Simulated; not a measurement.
# Stack of 1T-PtSe2 under alpha-Ga2S3 ferroelectric layer, shifted by two thirds of the diagonal in a perpendicular field

Wanted: the out-of-plane response of the stack of 1T-PtSe2 under alpha-Ga2S3 ferroelectric layer, shifted by two thirds of the diagonal. A positive field points along +c.

Calculated with an electronic-structure code; plane-wave DFT, PBE-D3(BJ), built-in PAW.

## 1. The structure

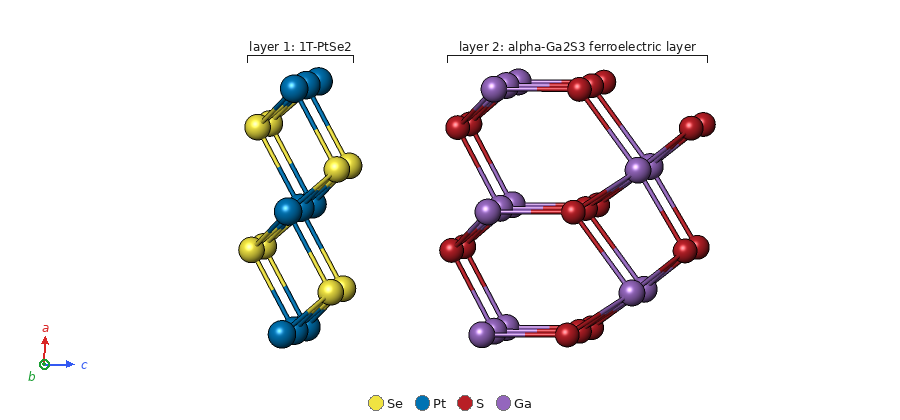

The cell as given, from the side, with the c axis across the page (selenium yellow, platinum blue, sulfur red, gallium purple). 2×2×1 cells are drawn. Some periodic images of atoms are drawn too.

The cell holds 8 atoms: 2 Se, 1 Pt, 3 S and 2 Ga. Cell: a = 3.700 Å, b = 3.700 Å, c = 54.022 Å, α = 90.0°, β = 90.0°, γ = 120.0°. Regions: layer 1: 1T-PtSe2, 3 atoms (2 Se and 1 Pt); layer 2: alpha-Ga2S3 ferroelectric layer, 5 atoms (3 S and 2 Ga). Vacuum lies along c.

Coordinates:

```cif
data_structure
_symmetry_space_group_name_H-M 'P 1'
_symmetry_Int_Tables_number 1
_cell_length_a 3.7000
_cell_length_b 3.7000
_cell_length_c 54.0220
_cell_angle_alpha 90.000
_cell_angle_beta 90.000
_cell_angle_gamma 120.000
_cell_volume 640.48
loop_
_atom_site_label
_atom_site_type_symbol
_atom_site_fract_x
_atom_site_fract_y
_atom_site_fract_z
_atom_site_occupancy
Se1 Se 0.66667 0.33333 0.39336 1
Pt2 Pt 0.00000 0.00000 0.41435 1
Se3 Se 0.33333 0.66667 0.43534 1
S4 S 0.66667 0.33333 0.49179 1
Ga5 Ga 0.00000 0.00000 0.51267 1
S6 S 0.00000 0.00000 0.55469 1
Ga7 Ga 0.33333 0.66667 0.58350 1
S8 S 0.66667 0.33333 0.60664 1
```

## 2. Relaxing the slab

The starting cell is a guess, so the in-plane lattice and the atoms are relaxed first, with the slab cut off from its images along the normal.

The input, input.yaml:

```yaml
crystal:
  lattice:
    - [3.7, 0.0, 0.0]
    - [-1.85, 3.204293994, 0.0]
    - [0.0, 0.0, 54.0220032814]
  atoms:
    - { symbol: Se, position: [0.6666666667, 0.3333333333, 0.3933582376] }
    - { symbol: Pt, position: [0.0, 0.0, 0.4143470723] }
    - { symbol: Se, position: [0.3333333333, 0.6666666667, 0.435335907] }
    - { symbol: S, position: [0.6666666667, 0.3333333333, 0.4917943834] }
    - { symbol: Ga, position: [0.0, 0.0, 0.5126655943] }
    - { symbol: S, position: [0.0, 0.0, 0.5546855095] }
    - { symbol: Ga, position: [0.3333333333, 0.6666666667, 0.5835030426] }
    - { symbol: S, position: [0.6666666667, 0.3333333333, 0.6066417624] }
  periodic: [true, true, false]
kpoints:
  mp_grid: { grid: [12, 12, 1] }
hamiltonian:
  xc: pbe
  dispersion: d3bj
scf:
  occupations: { method: fermi_dirac, width: 0.05 }
  convergence: { dr2_threshold: 1.0e-09 }
relax:
  f_tol: 0.004
  max_steps: 90
  cell: {}
output:
  write_potential: true
  write_density: true
  volumetric_format: npy
```

Command:

```bash
dft run input.yaml --threads 4 --pin off --max-ram 8192MiB --backend cpu --events-out ev --progress --plain --runs-dir out
```

Numbers of over 12 decimals in the logs are rounded to 6 here.

What it wrote:

```text
Warning: relax.cell: scf.convergence.dr2_threshold = 1e-9 eV is looser than the 1.72712830094e-10 eV advised for a relaxation that steers and ends on the stress (1e-10 eV for each atom of the cell: 8, times the square of relax.cell.stress_2d_tol = 0.05 N/m over 21.5 Å (the atoms' height at the walk's start and 5 Å past either face), 2.323e-2 GPa, over a crystal's default 0.05). What an SCF threshold leaves in a stress goes as its square root, and in the free energy as the threshold itself, and one threshold admits the most on a small cell: [figures from the program's tests cut] Set scf.convergence.dr2_threshold to 1.72712830094e-10 eV or tighter. [rest of the remark cut]
Engine: dft, x86_64-unknown-linux-gnu
Pseudopotentials: kind: paw
Pseudopotential: Se, paw, valence charge 16, recommended cutoff 420 eV (normal), Se.paw
Pseudopotential: Pt, paw, valence charge 18, recommended cutoff 420 eV (normal), Pt.paw
Pseudopotential: S, paw, valence charge 6, recommended cutoff 420 eV (normal), S.paw
Pseudopotential: Ga, paw, valence charge 13, recommended cutoff 420 eV (normal), Ga.paw
Functional definition: PBE
  parameter kappa = 0.804
  parameter beta = 0.066725
  exchange = pbe_x(kappa = kappa, mu = beta*pi^2/3)
  correlation = pbe_c(beta = beta)
Crystal: 8 atoms, lattice volume = 640.479 Å³
Basis set: ecut = 420 eV, 12541 PW (Γ), exchange–correlation on 50×50×750 points (8 copies of the dense FFT grid, shifted against one another)
Bands: 57, of which v1, the nominal top of the filled ones, is band 47 counted from 1 (46 counted from 0)
Symmetry: 6 space group operations
Space group: P3m1 (ITA 156), of the structure as read, at distance tolerance 8.6e-5 Å
k-points: 19 of 144 (time reversal used)
Non-local potential: Se, projectors of the file, l = 0: 2, l = 1: 2, l = 2: 3, l = 3: 1
Non-local potential: Pt, projectors of the file, l = 0: 3, l = 1: 2, l = 2: 2, l = 3: 1
Non-local potential: S, projectors of the file, l = 0: 2, l = 1: 2, l = 2: 2
Non-local potential: Ga, projectors of the file, l = 0: 2, l = 1: 2, l = 2: 3, l = 3: 1
PAW form: soft (Blöchl's): semilocal exchange-correlation on the pseudo side does not see the compensation charge
PAW one-centre angular grid: Se, 590 points (default); XC on 64 Gauss nodes
PAW one-centre angular grid: Pt, 590 points (default); XC on 64 Gauss nodes
PAW one-centre angular grid: S, 110 points (default); XC on 64 Gauss nodes
PAW one-centre angular grid: Ga, 590 points (default); XC on 64 Gauss nodes
Initial density: superposition of atomic densities (neutral atoms: chi_scale 0, normalization atom), corrected by the library's trained network
Initial wavefunctions: pseudopotential atomic-orbital guess
Functional: x = pbe(κ = 0.804, μ = 0.219515), c = pbe(β = 0.066725)
SCF iter   1: F=—  HF=-33739.234198 eV  |F-HF|=—  |Δ(HF+E_count)|=         —  Δρ=1.35e-3  dr2=3.86e-2  ethr=1.77e-3  ⟨swp⟩=15.2  Hψ=6920  notcnv=0  defer=22
preconditioner: auto → Resta (q_TF=auto, 1.982 Å⁻¹)  ε∞=1.9  [insulator: Δε(μ)=1.218 eV  Ē_g=12.371 eV  σ=0.050 eV  W_gap=1.00  n_scr=64 (ndim 8)  ℏωp=11.9 eV  f_vac=0.722  D(μ)=0.00/eV (n_scr^D=0)  ε∞_Penn≈1.9  vacuum switching on, ρ_ref=1.1e-2 e/Å³]
SCF iter   2: F=—  HF=-33739.241528 eV  |F-HF|=—  |Δ(HF+E_count)|=   7.33e-3  Δρ=1.09e-3  dr2=9.63e-2  ethr=4.11e-5  ⟨swp⟩=3.8  Hψ=2726  notcnv=0  defer=74
SCF iter   3: F=—  HF=-33739.233621 eV  |F-HF|=—  |Δ(HF+E_count)|=   7.91e-3  Δρ=4.86e-4  dr2=8.21e-3  ethr=4.11e-5  ⟨swp⟩=3.1  Hψ=1389  notcnv=0  defer=74
SCF iter   4: F=—  HF=-33739.233320 eV  |F-HF|=—  |Δ(HF+E_count)|=   3.00e-4  Δρ=2.43e-4  dr2=1.20e-3  ethr=8.73e-6  ⟨swp⟩=2.4  Hψ=1585  notcnv=0  defer=67
SCF iter   5: F=—  HF=-33739.233329 eV  |F-HF|=—  |Δ(HF+E_count)|=   8.08e-6  Δρ=1.01e-4  dr2=1.79e-4  ethr=1.28e-6  ⟨swp⟩=3.1  Hψ=1837  notcnv=0  defer=67
SCF iter   6: F=—  HF=-33739.233350 eV  |F-HF|=—  |Δ(HF+E_count)|=   2.14e-5  Δρ=6.39e-5  dr2=4.60e-5  ethr=1.91e-7  ⟨swp⟩=2.6  Hψ=1543  notcnv=0  defer=67
SCF iter   7: F=—  HF=-33739.233332 eV  |F-HF|=—  |Δ(HF+E_count)|=   1.77e-5  Δρ=3.28e-5  dr2=4.23e-6  ethr=4.89e-8  ⟨swp⟩=3.0  Hψ=1936  notcnv=0  defer=67
SCF iter   8: F=—  HF=-33739.233280 eV  |F-HF|=—  |Δ(HF+E_count)|=   5.22e-5  Δρ=1.51e-5  dr2=1.05e-6  ethr=4.50e-9  ⟨swp⟩=3.1  Hψ=2232  notcnv=0  defer=67
SCF iter   9: F=—  HF=-33739.233282 eV  |F-HF|=—  |Δ(HF+E_count)|=   1.55e-6  Δρ=5.40e-6  dr2=1.82e-7  ethr=1.12e-9  ⟨swp⟩=2.8  Hψ=1931  notcnv=0  defer=67
SCF iter  10: F=—  HF=-33739.233282 eV  |F-HF|=—  |Δ(HF+E_count)|=   1.18e-7  Δρ=2.33e-6  dr2=4.89e-8  ethr=1.93e-10  ⟨swp⟩=2.9  Hψ=2027  notcnv=0  defer=67
SCF iter  11: F=—  HF=-33739.233282 eV  |F-HF|=—  |Δ(HF+E_count)|=  9.82e-10  Δρ=8.63e-7  dr2=7.67e-9  ethr=5.20e-11  ⟨swp⟩=3.2  Hψ=1947  notcnv=0  defer=67
SCF iter  12: F=—  HF=-33739.233282 eV  |F-HF|=—  |Δ(HF+E_count)|=   2.15e-8  Δρ=4.65e-7  dr2=1.33e-8  ethr=8.16e-12  ⟨swp⟩=3.2  Hψ=2034  notcnv=0  defer=67
SCF iter  13: F=-33739.233282 eV  HF=-33739.233282 eV  |F-HF|=2.33e-9  |Δ(HF+E_count)|=   2.88e-9  Δρ=1.99e-7  dr2=2.67e-10  ethr=1.06e-12  ⟨swp⟩=9.7  Hψ=7874  notcnv=0
SCF 1 converged in 13 iterations: F = -33739.233282 eV  dr2 = 2.67e-10
  greatest PAW one-centre occupation: 1.000 electrons in one spin orbital (limit 2), on the Pt atom at site 1 (counted from 0), in its partial waves of l = 0
relax step   1: F+E_penalty+E_count = -33739.23328172 eV  Δ(F+E_penalty+E_count) = +0.000e0 eV  max|allowed force component| = 2.650e0 eV/Å  Δτ_max = 0.0000 Å  P = +3.373 N/m  Ω = 640.479 Å³  fix = [c, alpha, beta]  reactions: c +0.000 N/m  (13 SCF iters, accepted)
Crystal: 8 atoms, lattice volume = 640.254 Å³
Basis set: ecut = 420 eV, 12529 PW (Γ), exchange–correlation on 50×50×750 points (8 copies of the dense FFT grid, shifted against one another)
Initial density: handed on by an earlier stage of this run
Initial wavefunctions: those handed on with the density
iter 1 solved again at ethr=1.09e-4 eV; its pass at ethr=3.10e-3 eV (dr2=1.02e-1 eV) is discarded
SCF iter   1: F=—  HF=-33739.851837 eV  |F-HF|=—  |Δ(HF+E_count)|=         —  Δρ=4.39e-3  dr2=1.04e-1  ethr=1.09e-4  ⟨swp⟩=4.6  Hψ=6524  notcnv=0
preconditioner: auto → Resta (q_TF=auto, 1.982 Å⁻¹)  ε∞=2.0  [insulator: Δε(μ)=1.278 eV  Ē_g=12.182 eV  σ=0.050 eV  W_gap=1.00  n_scr=64 (ndim 8)  ℏωp=11.9 eV  f_vac=0.720  D(μ)=0.00/eV (n_scr^D=0)  ε∞_Penn≈2.0  vacuum switching on, ρ_ref=1.1e-2 e/Å³]
SCF iter   2: F=—  HF=-33739.843271 eV  |F-HF|=—  |Δ(HF+E_count)|=   8.57e-3  Δρ=2.57e-3  dr2=8.52e-2  ethr=1.09e-4  ⟨swp⟩=5.4  Hψ=2369  notcnv=0  defer=6
[...]
SCF iter   9: F=—  HF=-33739.899837 eV  |F-HF|=—  |Δ(HF+E_count)|=   4.86e-5  Δρ=5.91e-6  dr2=2.49e-7  ethr=2.28e-9  ⟨swp⟩=3.0  Hψ=2180  notcnv=0  defer=54
SCF iter  10: F=—  HF=-33739.899837 eV  |F-HF|=—  |Δ(HF+E_count)|=   6.42e-8  Δρ=2.38e-6  dr2=9.36e-8  ethr=2.65e-10  ⟨swp⟩=3.3  Hψ=2288  notcnv=0  defer=54
SCF iter  11: F=—  HF=-33739.899837 eV  |F-HF|=—  |Δ(HF+E_count)|=   6.09e-9  Δρ=8.86e-7  dr2=1.30e-8  ethr=9.96e-11  ⟨swp⟩=3.1  Hψ=1699  notcnv=0  defer=54
SCF iter  12: F=-33739.899837 eV  HF=-33739.899837 eV  |F-HF|=1.03e-9  |Δ(HF+E_count)|=   3.67e-9  Δρ=3.54e-7  dr2=8.88e-10  ethr=1.06e-12  ⟨swp⟩=9.9  Hψ=9272  notcnv=0
SCF 3 converged in 12 iterations: F = -33739.899837 eV  dr2 = 8.88e-10
relax step   3: F+E_penalty+E_count = -33739.89983732 eV  Δ(F+E_penalty+E_count) = -6.438e-2 eV  max|allowed force component| = 3.528e-1 eV/Å  Δτ_max = 0.1405 Å  P = -1.182 N/m  Ω = 630.393 Å³  energy of the carried Pulay correction = +5.270e-4 eV  fix = [c, alpha, beta]  reactions: c -0.000 N/m  (12 SCF iters, accepted)
[...]
relax step   4: F+E_penalty+E_count = -33739.90948529 eV  Δ(F+E_penalty+E_count) = -9.648e-3 eV  max|allowed force component| = 6.307e-2 eV/Å  Δτ_max = 0.0401 Å  P = -0.029 N/m  Ω = 623.675 Å³  energy of the carried Pulay correction = +8.828e-4 eV  fix = [c, alpha, beta]  reactions: c -0.000 N/m  (12 SCF iters, accepted)
[...]
relax step   5: F+E_penalty+E_count = -33739.90979575 eV  Δ(F+E_penalty+E_count) = -3.105e-4 eV  max|allowed force component| = 2.398e-2 eV/Å  Δτ_max = 0.0335 Å  P = -0.049 N/m  Ω = 624.337 Å³  energy of the carried Pulay correction = +8.475e-4 eV  fix = [c, alpha, beta]  reactions: c -0.000 N/m  (12 SCF iters, accepted)
[...]
relax step   6: F+E_penalty+E_count = -33739.90997855 eV  Δ(F+E_penalty+E_count) = -1.828e-4 eV  max|allowed force component| = 6.525e-3 eV/Å  Δτ_max = 0.0171 Å  P = -0.010 N/m  Ω = 624.302 Å³  energy of the carried Pulay correction = +8.494e-4 eV  fix = [c, alpha, beta]  reactions: c -0.000 N/m  (11 SCF iters, accepted)
[...]
relax step   7: F+E_penalty+E_count = -33739.90998601 eV  Δ(F+E_penalty+E_count) = -7.460e-6 eV  max|allowed force component| = 2.052e-3 eV/Å  Δτ_max = 0.0003 Å  P = +0.001 N/m  Ω = 624.225 Å³  energy of the carried Pulay correction = +8.535e-4 eV  fix = [c, alpha, beta]  reactions: c +0.000 N/m  (7 SCF iters, accepted)
Initial wavefunctions: pseudopotential atomic-orbital guess (no wavefunctions were taken with the density)
iter 1 solved again at ethr=3.24e-7 eV; its pass at ethr=3.10e-3 eV (dr2=3.05e-4 eV) is discarded
SCF iter   1: F=—  HF=-33739.909169 eV  |F-HF|=—  |Δ(HF+E_count)|=         —  Δρ=1.85e-5  dr2=5.15e-7  ethr=3.24e-7  ⟨swp⟩=5.6  Hψ=11378  notcnv=0
SCF iter   2: F=—  HF=-33739.909142 eV  |F-HF|=—  |Δ(HF+E_count)|=   2.65e-5  Δρ=1.18e-5  dr2=2.83e-7  ethr=5.48e-10  ⟨swp⟩=4.1  Hψ=3262  notcnv=0
SCF iter   3: F=—  HF=-33739.909142 eV  |F-HF|=—  |Δ(HF+E_count)|=   1.24e-7  Δρ=2.11e-6  dr2=1.27e-7  ethr=3.01e-10  ⟨swp⟩=2.3  Hψ=1958  notcnv=0
SCF iter   4: F=—  HF=-33739.909142 eV  |F-HF|=—  |Δ(HF+E_count)|=   6.14e-9  Δρ=1.74e-6  dr2=2.09e-7  ethr=1.35e-10  ⟨swp⟩=3.0  Hψ=2166  notcnv=0
SCF iter   5: F=—  HF=-33739.909142 eV  |F-HF|=—  |Δ(HF+E_count)|=   1.76e-8  Δρ=6.57e-7  dr2=1.49e-8  ethr=1.35e-10  ⟨swp⟩=2.0  Hψ=1176  notcnv=0
SCF iter   6: F=—  HF=-33739.909142 eV  |F-HF|=—  |Δ(HF+E_count)|=   1.42e-9  Δρ=3.52e-7  dr2=1.78e-9  ethr=1.59e-11  ⟨swp⟩=2.6  Hψ=1645  notcnv=0
SCF iter   7: F=-33739.909142 eV  HF=-33739.909142 eV  |F-HF|=3.35e-10  |Δ(HF+E_count)|=  3.86e-10  Δρ=1.63e-7  dr2=1.05e-10  ethr=1.06e-12  ⟨swp⟩=16.5  Hψ=8220  notcnv=0
SCF 8 converged in 7 iterations: F = -33739.909142 eV  dr2 = 1.05e-10
relax step   8: F+E_penalty+E_count = -33739.90914247 eV  Δ(F+E_penalty+E_count) = +8.435e-4 eV  max|allowed force component| = 2.029e-3 eV/Å  Δτ_max = 0.0000 Å  P = +0.001 N/m  Ω = 624.225 Å³  fix = [c, alpha, beta]  reactions: c +0.000 N/m  stress off target by 1.36e-3 N/m on what of the cell is left free  SCF on the basis re-selected at this cell (its energy is not comparable with the rows above)  (7 SCF iters)
basis re-selected at this cell: Δ(F+E_penalty+E_count) = +8.435e-4 eV, ΔP = +0.001 N/m vs the last step (what re-selecting the basis moved, of the pressure what is left beyond the Pulay correction that the steps carried, after the strain that the cell walked since its last selection, with what the two solves' SCF thresholds leave and, on support functions, any second-order correction that the steps lacked; it is no m [...]
SCF converged after 7 iterations
Free energy (F): -33739.909142 eV
Harris-Foulkes:  -33739.909142 eV  (|F-HF|=3.35e-10)
Internal energy: -33739.909142 eV  (E = F + TS)
E sigma→0 (E₀):  -33739.909142 eV
Entropy (-TS):   -0.000000 eV (-0.000 meV/atom)
Fermi energy:    -5.455875 eV
--- Per-component energies (eV) ---
  E_band       = -2569.638425
  E_kinetic    = 1425.125016
  E_local      = -633087.819843  (includes V_loc(G=0)·N_el)
  E_nonlocal   = -49.965309
  E_hartree    = 315360.270179
  E_xc         = -897.757994
  E_vxc        = -875.202801  (∫ρ·V_xc dr)
  E_paw        = -19063.348996  (= ΣΔE_a)
  E_vpaw       = -702.314845  (= ΣTr[D̂ρ^β])
  E_aug_tail   = -0.001202  (compensation charges beyond the density's cutoff)
  E_ewald      = 302576.025158
  E_disp       = -2.436150  (pairwise vdW)
  E_smearing   = -0.000000  (= −TS)
  E_closure    = -0.000000  (closes the sum)
  Σ components = -33739.909142   (vs F -33739.909142, Δ=0.00e0)
--- Forces (eV/Å), atoms counted from 1 ---
  atom   1  Se     0.00000000     0.00000000    -0.00043370
  atom   2  Pt    -0.00000000     0.00000000     0.00012744
  atom   3  Se    -0.00000000    -0.00000000     0.00023502
  atom   4  S     -0.00000000    -0.00000000    -0.00141792
  atom   5  Ga     0.00000000     0.00000000     0.00202950
  atom   6  S      0.00000000    -0.00000000    -0.00105414
  atom   7  Ga     0.00000000    -0.00000000     0.00190640
  atom   8  S      0.00000000     0.00000000    -0.00138993
  max |Σ_I F_I| component: 2.66e-6 eV/Å
--- 2D stress c σ (N/m, compression-positive) ---
        0.001360      -0.000000       0.000000
       -0.000000       0.001360       0.000000
        0.000000       0.000000       0.000000
  P = ½ c Tr σ = 0.0014 N/m
--- Band table (eV; the first three rows and the last of 19) ---
  k-point 0: bands = [... 43 lower, -6.4857, -6.4857, -6.1949, -6.1949, -4.4770, -3.3430, -3.2607, -3.2607, ... 6 higher]
  k-point 1: bands = [... 43 lower, -6.5713, -6.3190, -6.1872, -6.1860, -4.1446, -3.7382, -3.3773, -3.0315, ... 6 higher]
  k-point 2: bands = [... 43 lower, -6.5800, -6.2721, -6.2448, -6.2394, -4.5942, -3.6194, -3.5920, -2.8347, ... 6 higher]
  k-point 18: bands = [... 43 lower, -8.0407, -7.2501, -7.2185, -6.5430, -4.5817, -4.4005, -3.5326, -2.9451, ... 6 higher]
  the weakly bound empty levels are not read free of the cell's end (no_gap_told)
--- Relaxed structure (7 steps of the walk, 7 accepted, 1 SCFs on fresh bases) ---
  F+E_penalty+E_count = -33739.90914247 eV   max|allowed force component| = 2.029e-3 eV/Å   (the final SCF, on the basis selected at the relaxed cell)
  cell:  # Å, volume = 624.2251 Å³
    - [3.652750, 0.0, 0]
    - [-1.826375, 3.163374, 0]
    - [0, 0, 54.0220032814]
  atoms:
    - { symbol: Se, position: [0.666667, 0.333333, 0.390299] }
    - { symbol: Pt, position: [-2.132739699890185e-17, -1.8503717076816665e-17, 0.415480] }
    - { symbol: Se, position: [0.333333, 0.666667, 0.440315] }
    - { symbol: S, position: [0.666667, 0.333333, 0.494005] }
    - { symbol: Ga, position: [-2.2074063260561077e-17, -1.8503717076816684e-17, 0.513107] }
    - { symbol: S, position: [-2.3372176944086454e-17, -1.850371707681668e-17, 0.553926] }
    - { symbol: Ga, position: [0.333333, 0.666667, 0.582146] }
    - { symbol: S, position: [0.666667, 0.333333, 0.603053] }
```

The job ended after 5.7 min (4 threads of Intel Xeon at 2.50GHz (Skylake/Cascade Lake), shared host; peak memory 1.5 GiB).

Relaxation path:

```tsv
step	energy less that of the first step (eV)	largest force component (eV/Å)	volume (Å³)
1	0.0000	2.6500	640.48
2	-0.6022	0.4357	640.25
3	-0.6666	0.3528	630.39
4	-0.6762	0.0631	623.68
5	-0.6765	0.0240	624.34
6	-0.6767	0.0065	624.30
7	-0.6767	0.0021	624.23
8*	-0.6759	0.0020	624.23
```

Relaxation steps marked * repeat the geometry before them on a plane-wave basis chosen anew for their cell, so energy and pressure can jump there.

The run keeps the 6 symmetry operations that it works with, so distortions that break them were not tested.

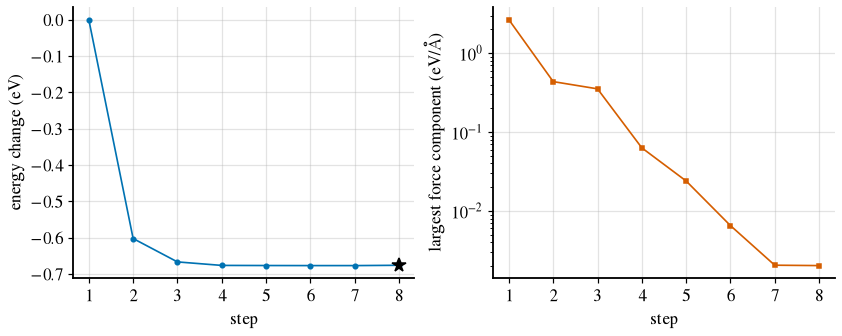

Energy and largest force along the relaxation. Stars mark steps on a basis chosen anew.

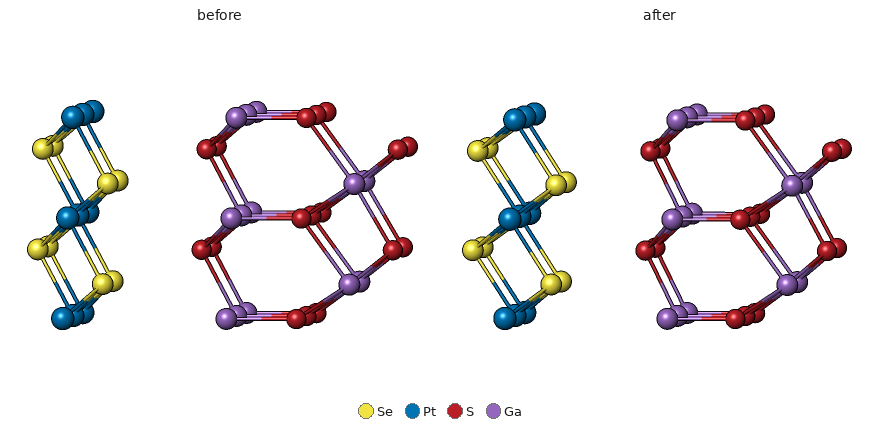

Before and after, at one scale.

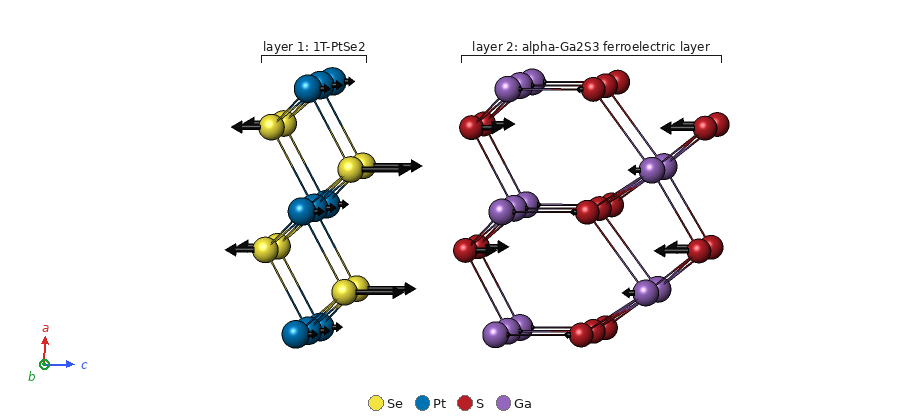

Displacements in the relaxation, exaggerated, measured against the changing cell; the longest in the cell stands for 0.27 Å. 2×2×1 cells are drawn. Some periodic images of atoms are drawn too.

```tsv
cell as run	before	after	change
a (Å)	3.700	3.653	-1.3 %
b (Å)	3.700	3.653	-1.3 %
```

The atoms that moved most (Å, along periodic axes as changes of fractional coordinates times the final cell, across vacuum about the mean position):

```tsv
atom	dx	dy	dz	length
Se3	0.000	0.000	0.269	0.269
S8	0.000	0.000	-0.194	0.194
Se1	0.000	0.000	-0.165	0.165
S4	0.000	0.000	0.119	0.119
Ga7	0.000	0.000	-0.073	0.073
Pt2	0.000	0.000	0.061	0.061
S6	0.000	0.000	-0.041	0.041
Ga5	0.000	0.000	0.024	0.024
```

The lattice constant a goes from 3.700 to 3.653 Å.

[end of part 1 of 2]

[Logs are printed without paths, hosts, clocks, repeated set-up lines and the standing remarks that a program may print on its own settings, such as how far it seeks lower states.]

[Hosts, paths, dates, database ids (printed as entryN), source tags and the programs' standing remarks are cut or masked in the printed files.]

[Maps of the electrostatic potential energy from the program leave out the sawtooth potential of an applied field or a dipole correction, so their vacuum need not be flat; planar profiles and work functions include it.]
